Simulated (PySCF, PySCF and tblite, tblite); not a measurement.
# C₆H₇NO: a path driven as rotation about a bond, and NMR exchange

How fast is rotation about a bond in C₆H₇NO (`Cn1cccc1C=O`), and when do the exchanging lines merge?

Programs: PySCF 2.14.0 with density-fitted response routines of our own, and tblite 0.8.0. All values are computed, except where a source is named. Atoms count from 0 throughout.

### Step 1. The starting structure

15 atoms, charge 0, multiplicity 1; geometry from: force field or distance geometry start.

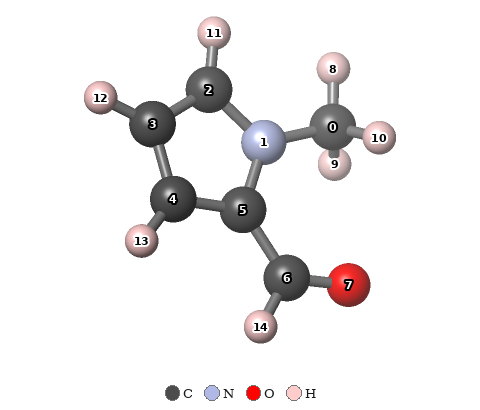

The starting geometry (carbon dark grey, nitrogen light blue, oxygen red, hydrogen pink), atoms numbered.

### Step 2. GFN2-xTB relaxation, start minimum

What the job is given:

```
{"job": {"xc": "GFN2-xTB", "basis": "xTB", "kind": "relax"}, "charge": 0, "multiplicity": 1}
C      1.860300     0.262700     0.251500
N      0.508100    -0.244100     0.040400
C      0.214000    -1.583800    -0.063000
C     -1.154600    -1.683100    -0.256500
C     -1.684300    -0.381300    -0.233200
C     -0.640400     0.508800    -0.056900
C     -0.708600     1.954700     0.015600
O      0.253100     2.708500     0.190300
H      2.563500    -0.570600     0.296700
H      1.870200     0.811400     1.202500
H      2.101800     0.913800    -0.590400
H      0.968900    -2.344500    -0.009600
H     -1.707700    -2.614100    -0.362000
H     -2.721500    -0.112300    -0.362300
H     -1.727300     2.382000    -0.085200
```

On the command line:

```bash
$ OMP_NUM_THREADS=1 python ens_run.py task.json out
```

This one command runs the whole study; its stages follow in the order run.

What it wrote:

```text
step      E/eV     max force
  0    -636.37071    1.745
  1    -636.42183    1.637
  2    -636.45010    0.508
  3    -636.46252    0.321
  4    -636.47199    0.264
  5    -636.47575    0.192
  6    -636.47906    0.192
  7    -636.48098    0.148
  8    -636.48173    0.051
  9    -636.48194    0.034
 10    -636.48205    0.039
 11    -636.48217    0.033
 12    -636.48228    0.028
 13    -636.48237    0.024
 14    -636.48245    0.029
 15    -636.48253    0.030
 16    -636.48263    0.025
 17    -636.48272    0.028
 18    -636.48277    0.018
 19    -636.48281    0.022
 20    -636.48285    0.018
 21    -636.48287    0.008
 22    -636.48288    0.006
 23    -636.48288    0.006
 24    -636.48288    0.005
 25    -636.48289    0.005
 26    -636.48289    0.004
 27    -636.48289    0.005
 28    -636.48290    0.005
 29    -636.48290    0.005
 30    -636.48290    0.004
 31    -636.48290    0.002
```

Gain 0.112 eV; displacement 0.03 Å root mean square.

### Step 3. Relaxed scan, rotation

What the job is given:

```
{"job": {"xc": "GFN2-xTB", "basis": "xTB", "coordinate": [["t", [4, 5, 6, 7], 0.25], ["t", [4, 5, 6, 14], 0.25], ["t", [1, 5, 6, 7], 0.25], ["t", [1, 5, 6, 14], 0.25]], "kind": "drive"}, "charge": 0, "multiplicity": 1}
C      1.835080     0.270457     0.250348
N      0.516149    -0.258010     0.050303
C      0.195960    -1.555915    -0.065000
C     -1.168483    -1.677804    -0.248005
C     -1.693020    -0.389469    -0.241824
C     -0.630049     0.492399    -0.054472
C     -0.671941     1.923394     0.022053
O      0.270465     2.670752     0.186525
H      2.549949    -0.549725     0.294961
H      1.876853     0.843837     1.177818
H      2.100836     0.944383    -0.565677
H      0.944611    -2.323401    -0.012502
H     -1.709414    -2.594929    -0.370060
H     -2.721488    -0.110128    -0.358556
H     -1.699921     2.322150    -0.087826
```

What it wrote:

```text
point  coordinate     E/eV
  0    104.400     -636.45212
  1    119.000     -636.36883
  2    133.800     -636.24676
  3    148.800     -636.10757
  4    164.200     -635.98923
  5    179.900     -635.93754
  6    195.600     -635.97741
  7    211.000     -636.07557
  8    225.900     -636.18740
  9    240.700     -636.28264
 10    255.300     -636.34457
 11    270.000     -636.36612
```

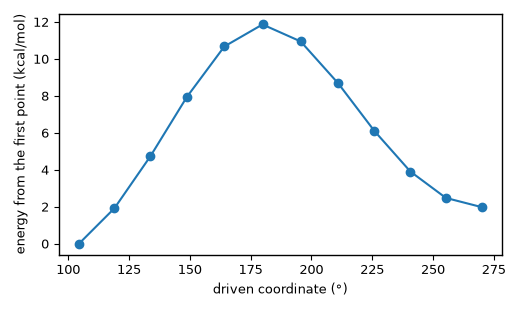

Energy along the scan.

### Step 4. Nudged elastic band, leg 1

The job, as its differences from that of step 3:

```diff
@@ -1,2 +1,2 @@
-{"job": {"xc": "GFN2-xTB", "basis": "xTB", "coordinate": [["t", [4, 5, 6, 7], 0.25], ["t", [4, 5, 6, 14], 0.25], ["t", [1, 5, 6, 7], 0.25], ["t", [1, 5, 6, 14], 0.25]], "kind": "drive"}, "charge": 0, "multiplicity": 1}
+{"job": {"xc": "GFN2-xTB", "basis": "xTB", "kind": "neb"}, "charge": 0, "multiplicity": 1}
 C      1.835080     0.270457     0.250348
```

What it wrote:

```text
image   E - E0 / eV
  0       0.0000
  1       0.1279
  2       0.4089
  3       0.5452
  4       0.3626
  5       0.1749
  6       0.1164
```

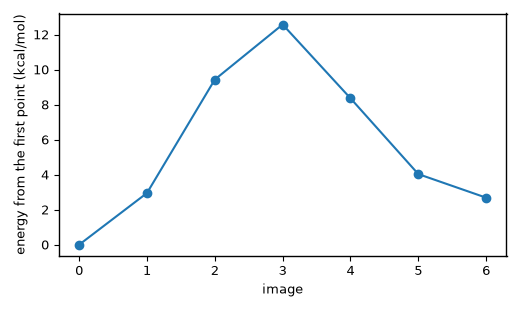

Energy along the band.

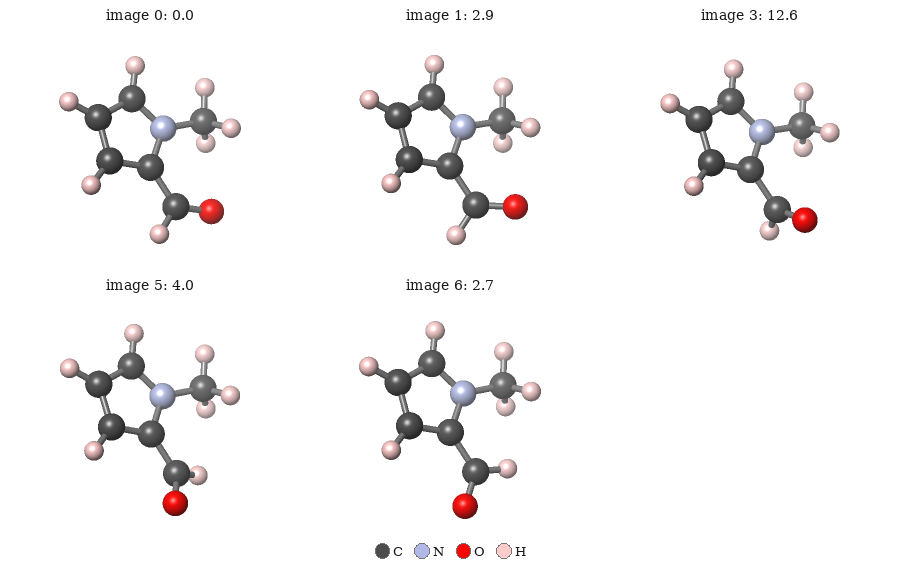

Images along the band, with energies in kcal/mol.

### Step 5. Saddle search, leg 1

What the job is given:

```
{"job": {"xc": "GFN2-xTB", "basis": "xTB", "kind": "saddle"}, "charge": 0, "multiplicity": 1}
C      1.788886     0.275885     0.378672
N      0.488448    -0.268665     0.107645
C      0.178992    -1.583161    -0.031342
C     -1.149779    -1.693318    -0.336926
C     -1.671148    -0.387766    -0.396370
C     -0.634952     0.472044    -0.116457
C     -0.639711     1.947463    -0.015744
O     -0.465860     2.711115    -0.923750
H      2.511346    -0.535706     0.444204
H      1.792218     0.829404     1.321450
H      2.092494     0.954963    -0.421447
H      0.924211    -2.342656     0.101239
H     -1.692850    -2.600841    -0.508381
H     -2.681708    -0.105731    -0.614644
H     -0.840587     2.326968     1.011852
```

What it wrote:

```text
step      E/eV     max force
  0    -635.93772   0.0226
  1    -635.93758   0.1353
  2    -635.93806   0.0330
  3    -635.93826   0.0275
  4    -635.93826   0.0523
  5    -635.93836   0.0052
  6    -635.93837   0.0203
  7    -635.93838   0.0054
  8    -635.93839   0.0077
  9    -635.93839   0.0014
lowest wavenumbers (cm-1): -229.3 66.3 144.3 172.2 206.7 359.7
```

Point group C1; 1 imaginary mode, 229i cm⁻¹, carried by H14, O7, C6. Steps downhill from it reached both ends.

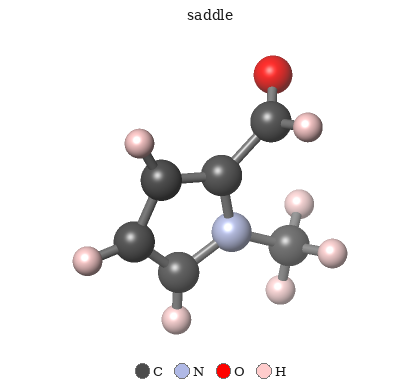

The saddle point.

### Step 6. Shieldings, start: revPBE/pcSseg-1

What the job is given:

```
{"job": {"kind": "nmr", "xc": "revPBE", "basis": "pcSseg-1", "pop": false}, "charge": 0, "multiplicity": 1}
C      1.835080     0.270457     0.250348
N      0.516149    -0.258010     0.050303
C      0.195960    -1.555915    -0.065000
C     -1.168483    -1.677804    -0.248005
C     -1.693020    -0.389469    -0.241824
C     -0.630049     0.492399    -0.054472
C     -0.671941     1.923394     0.022053
O      0.270465     2.670752     0.186525
H      2.549949    -0.549725     0.294961
H      1.876853     0.843837     1.177818
H      2.100836     0.944383    -0.565677
H      0.944611    -2.323401    -0.012502
H     -1.709414    -2.594929    -0.370060
H     -2.721488    -0.110128    -0.358556
H     -1.699921     2.322150    -0.087826
```

What it wrote:

```text
coarse grid: 13008 points
cycle   1  E = -362.4434701393  dE =  1.327e+00  |g| = 8.948e-01  |ddm| = 3.713e+00
cycle   2  E = -361.3066178942  dE =  1.137e+00  |g| = 2.368e+00  |ddm| = 5.066e+00
cycle   3  E = -362.5623820245  dE = -1.256e+00  |g| = 4.317e-01  |ddm| = 4.643e+00
cycle   4  E = -362.5982408111  dE = -3.586e-02  |g| = 2.357e-01  |ddm| = 6.623e-01
cycle   5  E = -362.6088055422  dE = -1.056e-02  |g| = 1.252e-01  |ddm| = 3.084e-01
cycle   6  E = -362.6127508647  dE = -3.945e-03  |g| = 2.578e-02  |ddm| = 1.395e-01
cycle   7  E = -362.6128868215  dE = -1.360e-04  |g| = 9.787e-03  |ddm| = 2.710e-02
cycle   8  E = -362.6129107828  dE = -2.396e-05  |g| = 1.973e-03  |ddm| = 1.069e-02
cycle   9  E = -362.6129112136  dE = -4.308e-07  |g| = 1.192e-03  |ddm| = 2.118e-03
final grid: 127056 points
cycle  10  E = -362.6782233697  dE = -4.741e-06  |g| = 2.141e-02  |ddm| = 6.320e-02
cycle  11  E = -362.6775189163  dE =  7.045e-04  |g| = 6.082e-02  |ddm| = 7.463e-02
cycle  12  E = -362.6783099401  dE = -7.910e-04  |g| = 7.703e-03  |ddm| = 6.348e-02
cycle  13  E = -362.6783232883  dE = -1.335e-05  |g| = 1.594e-03  |ddm| = 8.421e-03
cycle  14  E = -362.6783238007  dE = -5.124e-07  |g| = 5.845e-04  |ddm| = 1.556e-03
cycle  15  E = -362.6783238837  dE = -8.301e-08  |g| = 1.430e-04  |ddm| = 7.304e-04
cycle  16  E = -362.6783238892  dE = -5.477e-09  |g| = 3.318e-05  |ddm| = 1.592e-04
cycle  17  E = -362.6783238894  dE = -1.546e-10  |g| = 1.861e-05  |ddm| = 3.444e-05
converged SCF energy = -362.6783238894

GIAO shielding tensors (ppm)
atom      isotropic    diamagn.    paramagn.     s11        s22        s33       span
  0 C      143.339     244.362    -101.023    125.646    128.840    175.531     49.885
  1 N       81.995     332.432    -250.437    -10.033     78.451    177.567    187.601
  2 C       54.056     251.300    -197.245    -15.852     62.855    115.164    131.016
  3 C       71.060     254.555    -183.495     -3.992     56.846    160.325    164.317
  4 C       58.575     252.541    -193.967    -14.703     32.280    158.147    172.851
  5 C       49.894     257.577    -207.683      3.055     22.355    124.271    121.216
  6 C        6.585     242.094    -235.508    -75.734     10.342     85.148    160.882
  7 O     -254.937     401.318    -656.256   -825.614   -310.720    371.522   1197.136
  8 H       28.298      29.382      -1.085     23.313     28.371     33.208      9.895
  9 H       27.415      29.516      -2.101     22.820     26.059     33.366     10.546
 10 H       27.414      29.513      -2.100     22.816     26.062     33.363     10.546
 11 H       25.223      32.097      -6.874     22.343     25.725     27.602      5.260
 12 H       25.486      31.864      -6.378     23.419     26.182     26.856      3.436
 13 H       24.978      33.438      -8.460     23.452     25.513     25.970      2.518
 14 H       21.677      27.705      -6.028     17.959     22.477     24.595      6.636
```

It took 32 s on 1 thread of AMD EPYC 7B13, shared host; peak memory 0.63 GiB.

Key values: HOMO -5.49 eV, LUMO -2.02 eV; dipole 2.83 D.

### Step 7. Shieldings, saddle of leg 1: revPBE/pcSseg-1

What the job is given:

```
{"job": {"kind": "nmr", "xc": "revPBE", "basis": "pcSseg-1", "pop": false}, "charge": 0, "multiplicity": 1}
C      1.787963     0.274449     0.388952
N      0.492612    -0.267481     0.089805
C      0.178621    -1.583183    -0.028223
C     -1.152453    -1.693609    -0.323352
C     -1.672449    -0.387958    -0.388774
C     -0.631664     0.472950    -0.129571
C     -0.635619     1.949414    -0.045146
O     -0.451507     2.702255    -0.960112
H      2.529827    -0.521066     0.344981
H      1.804943     0.716389     1.389518
H      2.053943     1.047074    -0.335154
H      0.924606    -2.342039     0.102696
H     -1.699602    -2.601690    -0.478458
H     -2.684017    -0.106635    -0.603192
H     -0.845203     2.341128     0.976029
```

What it wrote:

```text
coarse grid: 13008 points
cycle   1  E = -362.4037716273  dE =  1.349e+00  |g| = 9.174e-01  |ddm| = 3.706e+00
cycle   2  E = -361.3177492345  dE =  1.086e+00  |g| = 2.388e+00  |ddm| = 4.036e+00
cycle   3  E = -362.5540025793  dE = -1.236e+00  |g| = 3.548e-01  |ddm| = 3.529e+00
cycle   4  E = -362.5812658938  dE = -2.726e-02  |g| = 1.432e-01  |ddm| = 4.690e-01
cycle   5  E = -362.5842420077  dE = -2.976e-03  |g| = 8.236e-02  |ddm| = 1.744e-01
cycle   6  E = -362.5858979708  dE = -1.656e-03  |g| = 2.009e-02  |ddm| = 9.073e-02
cycle   7  E = -362.5859884583  dE = -9.049e-05  |g| = 5.632e-03  |ddm| = 1.941e-02
cycle   8  E = -362.5859950204  dE = -6.562e-06  |g| = 1.430e-03  |ddm| = 4.994e-03
final grid: 127056 points
cycle   9  E = -362.6522248425  dE =  7.293e-06  |g| = 2.281e-02  |ddm| = 5.708e-02
cycle  10  E = -362.6515520142  dE =  6.728e-04  |g| = 6.267e-02  |ddm| = 6.586e-02
cycle  11  E = -362.6523193188  dE = -7.673e-04  |g| = 7.442e-03  |ddm| = 5.141e-02
cycle  12  E = -362.6523319712  dE = -1.265e-05  |g| = 1.199e-03  |ddm| = 6.685e-03
cycle  13  E = -362.6523323201  dE = -3.489e-07  |g| = 4.499e-04  |ddm| = 1.629e-03
cycle  14  E = -362.6523323699  dE = -4.976e-08  |g| = 9.271e-05  |ddm| = 4.935e-04
cycle  15  E = -362.6523323715  dE = -1.631e-09  |g| = 3.652e-05  |ddm| = 9.163e-05
cycle  16  E = -362.6523323717  dE = -2.001e-10  |g| = 1.781e-05  |ddm| = 3.600e-05
converged SCF energy = -362.6523323717

GIAO shielding tensors (ppm)
atom      isotropic    diamagn.    paramagn.     s11        s22        s33       span
  0 C      147.152     244.920     -97.768    128.617    130.059    182.780     54.164
  1 N       92.724     331.695    -238.971      0.631    107.609    169.932    169.301
  2 C       63.760     251.151    -187.392     -4.434     76.812    118.901    123.335
  3 C       74.004     254.212    -180.209     -2.156     64.480    159.687    161.843
  4 C       74.341     251.107    -176.766      4.840     61.433    156.750    151.909
  5 C       51.097     260.871    -209.774    -12.856     46.742    119.404    132.259
  6 C      -19.362     245.112    -264.474   -103.277    -45.551     90.741    194.018
  7 O     -431.723     397.122    -828.845  -1173.194   -473.093    351.117   1524.311
  8 H       28.300      29.168      -0.868     23.653     27.672     33.574      9.921
  9 H       28.066      29.069      -1.003     23.780     25.903     34.515     10.735
 10 H       27.937      29.390      -1.453     22.986     27.161     33.665     10.678
 11 H       25.508      32.011      -6.503     22.734     26.527     27.262      4.528
 12 H       25.593      31.897      -6.304     23.571     25.872     27.337      3.767
 13 H       25.618      32.974      -7.356     23.652     26.294     26.907      3.255
 14 H       20.157      27.164      -7.007     16.600     19.691     24.182      7.582
```

Run time: 31 s. Hardware: 1 thread of AMD EPYC 7B13, shared host; peak memory 0.59 GiB.

This run: HOMO -5.26 eV, LUMO -2.27 eV; dipole 2.93 D.

### Step 8. Shieldings, end: revPBE/pcSseg-1

What the job is given:

```
{"job": {"kind": "nmr", "xc": "revPBE", "basis": "pcSseg-1", "pop": false}, "charge": 0, "multiplicity": 1}
C      1.776748     0.243640     0.527349
N      0.489134    -0.251447     0.127765
C      0.173328    -1.551739    -0.021300
C     -1.144875    -1.662545    -0.411544
C     -1.649624    -0.367920    -0.502184
C     -0.620753     0.507051    -0.163491
C     -0.656399     1.942501    -0.111960
O     -1.621680     2.629030    -0.363537
H      2.447838    -0.599199     0.685582
H      1.702949     0.811344     1.457415
H      2.201484     0.888601    -0.244831
H      0.897436    -2.323898     0.156687
H     -1.671431    -2.575572    -0.605401
H     -2.640409    -0.068539    -0.778635
H      0.302068     2.416249     0.187504
```

What it wrote:

```text
coarse grid: 13008 points
cycle   1  E = -362.4241274364  dE =  1.339e+00  |g| = 9.234e-01  |ddm| = 3.705e+00
cycle   2  E = -360.4752850187  dE =  1.949e+00  |g| = 2.868e+00  |ddm| = 7.789e+00
cycle   3  E = -362.5433487217  dE = -2.068e+00  |g| = 4.650e-01  |ddm| = 7.491e+00
cycle   4  E = -362.5748830604  dE = -3.153e-02  |g| = 3.479e-01  |ddm| = 9.026e-01
cycle   5  E = -362.6028551837  dE = -2.797e-02  |g| = 1.424e-01  |ddm| = 4.392e-01
cycle   6  E = -362.6078660122  dE = -5.011e-03  |g| = 3.500e-02  |ddm| = 1.547e-01
cycle   7  E = -362.6081318288  dE = -2.658e-04  |g| = 1.428e-02  |ddm| = 3.815e-02
cycle   8  E = -362.6081796042  dE = -4.778e-05  |g| = 3.294e-03  |ddm| = 1.470e-02
cycle   9  E = -362.6081806583  dE = -1.054e-06  |g| = 2.332e-03  |ddm| = 4.956e-03
final grid: 127056 points
cycle  10  E = -362.6732180371  dE = -5.743e-06  |g| = 2.129e-02  |ddm| = 5.759e-02
cycle  11  E = -362.6725007009  dE =  7.173e-04  |g| = 6.064e-02  |ddm| = 8.097e-02
cycle  12  E = -362.6733042490  dE = -8.035e-04  |g| = 8.051e-03  |ddm| = 7.095e-02
cycle  13  E = -362.6733187303  dE = -1.448e-05  |g| = 1.237e-03  |ddm| = 8.723e-03
cycle  14  E = -362.6733190595  dE = -3.293e-07  |g| = 6.241e-04  |ddm| = 1.591e-03
cycle  15  E = -362.6733191442  dE = -8.472e-08  |g| = 1.250e-04  |ddm| = 6.560e-04
cycle  16  E = -362.6733191480  dE = -3.723e-09  |g| = 3.976e-05  |ddm| = 1.504e-04
cycle  17  E = -362.6733191482  dE = -2.740e-10  |g| = 2.184e-05  |ddm| = 5.318e-05
converged SCF energy = -362.6733191482

GIAO shielding tensors (ppm)
atom      isotropic    diamagn.    paramagn.     s11        s22        s33       span
  0 C      147.209     244.664     -97.455    127.625    133.510    180.493     52.868
  1 N       87.050     332.919    -245.869      1.610     82.576    176.965    175.356
  2 C       55.549     251.437    -195.888    -10.834     63.961    113.520    124.354
  3 C       70.730     254.657    -183.926     -6.149     57.149    161.191    167.340
  4 C       63.300     250.565    -187.265    -14.641     41.220    163.321    177.961
  5 C       49.094     257.548    -208.454    -17.427     41.803    122.905    140.331
  6 C       11.388     243.692    -232.304    -72.641     14.101     92.706    165.347
  7 O     -270.883     396.444    -667.327   -859.534   -336.097    382.981   1242.516
  8 H       28.179      29.158      -0.979     23.689     27.845     33.004      9.315
  9 H       27.600      29.121      -1.521     23.092     25.701     34.007     10.915
 10 H       27.596      29.114      -1.518     23.085     25.706     33.995     10.910
 11 H       25.380      32.045      -6.665     22.604     26.162     27.375      4.772
 12 H       25.435      31.873      -6.438     23.339     26.271     26.695      3.356
 13 H       24.494      33.349      -8.855     21.878     25.333     26.270      4.392
 14 H       21.436      28.857      -7.421     17.646     22.544     24.118      6.472
```

Wall time 31 s (1 thread of AMD EPYC 7B13, shared host); peak memory 0.59 GiB.

This run: HOMO -5.42 eV, LUMO -2.10 eV; dipole 4.85 D.

### Step 9. Barriers, rates and exchange

What the job is given:

```
{"job": {"smiles": "Cn1cccc1C=O", "charge": 0, "mult": 1, "motion": "rotation", "what": "aryl carbonyl or vinyl", "atoms": [5, 6], "drives": [{"terms": [["t", [4, 5, 6, 7], 0.25], ["t", [4, 5, 6, 14], 0.25], ["t", [1, 5, 6, 7], 0.25], ["t", [1, 5, 6, 14], 0.25]], "by": 180, "n": 12}], "study": "path", "level": {"kind": "nmr", "xc": "revPBE", "basis": "pcSseg-1"}, "fields": [300, 360, 400], "first": 4, "seed": 992, "kind": "path"}, "charge": 0, "multiplicity": 1}
C      1.835080     0.270457     0.250348
N      0.516149    -0.258010     0.050303
C      0.195960    -1.555915    -0.065000
C     -1.168483    -1.677804    -0.248005
C     -1.693020    -0.389469    -0.241824
C     -0.630049     0.492399    -0.054472
C     -0.671941     1.923394     0.022053
O      0.270465     2.670752     0.186525
H      2.549949    -0.549725     0.294961
H      1.876853     0.843837     1.177818
H      2.100836     0.944383    -0.565677
H      0.944611    -2.323401    -0.012502
H     -1.709414    -2.594929    -0.370060
H     -2.721488    -0.110128    -0.358556
H     -1.699921     2.322150    -0.087826
```

What it wrote:

```text
stationary points (kcal/mol above the start)
  n  kind          group   xTB      DFT    lowest mode
  0  minimum      Cs       0.00     0.00      83.3
  1  saddle       C1      12.56    16.75    -229.3
  2  minimum      Cs       2.69     3.38     129.8

GFN2-xTB energies: T/K, barrier G, reaction G (kcal/mol), k forward, k back (1/s)
 150.00    11.83     2.61   3.68e-05      0.237
 200.00    11.84     2.60      0.961        661
 250.00    11.87     2.57        439   7.75e+04
 298.15    11.91     2.54   2.32e+04   1.69e+06
 350.00    11.96     2.50   4.95e+05    1.8e+07
 400.00    12.03     2.46   4.48e+06   9.87e+07
 500.00    12.18     2.36   9.86e+07   1.06e+09

revPBE/pcSseg-1 + D3(BJ) energies: T/K, barrier G, reaction G (kcal/mol), k forward, k back (1/s)
 150.00    16.02     3.31   2.89e-11   1.89e-06
 200.00    16.03     3.29   2.53e-05      0.099
 250.00    16.06     3.26     0.0953       67.6
 298.15    16.10     3.23       19.7   4.59e+03
 350.00    16.15     3.19    1.2e+03   1.18e+05
 400.00    16.22     3.15    2.3e+04   1.21e+06
 500.00    16.37     3.05   1.45e+06   3.14e+07
```

Barriers by level (kcal/mol; entropies in cal/(mol K)). Zero-point and thermal terms come from xTB in every row. ΔG‡ leaves symmetry out; the rate counts equivalent paths (a factor of 2); effective ΔG‡, where given, is the barrier that would give that rate by Eyring's equation alone:

```csv
level,ΔE‡,with zero-point,ΔH‡,ΔS‡,ΔG‡ (298 K),ΔE of reaction,k at 298 K (1/s),effective ΔG‡
GFN2-xTB,12.56,11.84,11.65,-0.9,11.91,2.69,2.3e+04,11.50
revPBE/pcSseg-1 + D3(BJ),16.75,16.03,15.84,-0.9,16.10,3.38,20,15.69
```

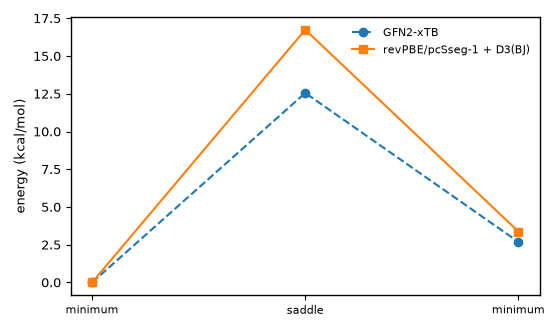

The xTB stationary points, at both levels.

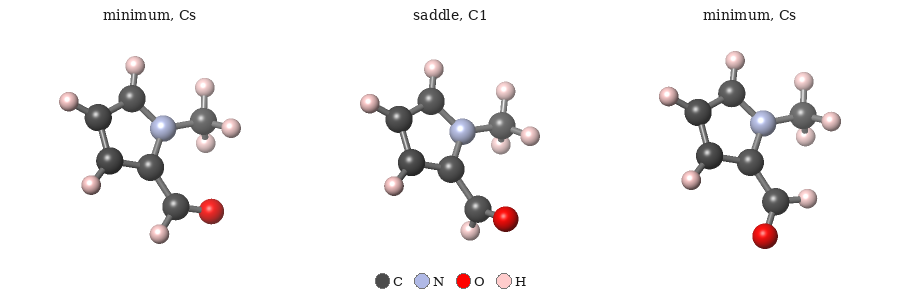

The stationary points in order.

Sites that the driver pairs across this motion, and where their lines would merge (no couplings; faster rotations or exchange between molecules can average them sooner):

```csv
nucleus,sites: shielding (ppm),proton frequency (MHz),spread (Hz),coalescence (K),lines at 298 K
¹⁷O,O7: -254.9; O7 (end): -270.9,400,865,not given,–
¹³C,C6: 6.6; C6 (end): 11.4,400,483,not given,–
¹³C,C4: 58.6; C4 (end): 63.3,400,475,not given,–
¹³C,C0: 143.3; C0 (end): 147.2,400,389,not given,–
¹⁵N,N1: 82.0; N1 (end): 87.0,400,205,not given,–
¹H,H13: 24.98; H13 (end): 24.49,400,194,not given,–
¹³C,C2: 54.1; C2 (end): 55.5,400,150,not given,–
¹H,H14: 21.68; H14 (end): 21.44,400,96,not given,–
```

A dash: the driver gave no coalescence for this row (it judged the minor form too scarce).

Rows that set an atom against itself at the end compare its shielding in the two forms.

Lines of quadrupolar nuclei are broad, so their coalescence could hardly be seen.

### Step 10. What came out

| quantity | value |
| --- | --- |
| barrier (revPBE/pcSseg-1 + D3(BJ)) | ΔE‡ 16.8, ΔG‡(298 K) 16.1 kcal/mol |
| barrier (GFN2-xTB) | ΔE‡ 12.6 kcal/mol |
| rate at 298 K | 20 s⁻¹ |
| end of the path | 3.4 kcal/mol from the start |

In words: DFT puts the top 16.8 kcal/mol above the start (xTB: 12.6); the rate from the DFT barrier is 20 s⁻¹ at 298 K. An error of 1.4 kcal/mol changes that rate tenfold.
